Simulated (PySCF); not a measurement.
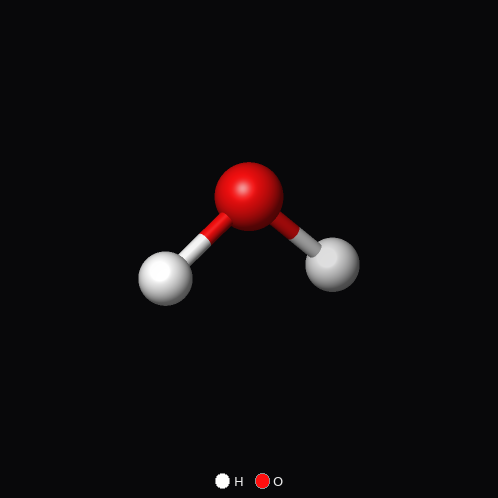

Ball-and-stick drawing of a structure.

The geometry was computed by an optimisation with PBE0-D4/def2-TZVP. No frequency run is at hand to confirm it as a minimum.

Description:

The molecule is H₂O. This geometry has C2v symmetry. Coordination: 1 O bent.

Cost: the PBE0-D4/def2-TZVP relaxation behind this (3 atoms in its input) took 1.4 s (wall time) on 4 threads of Arm Neoverse V2. The host was shared, so the time is rough.
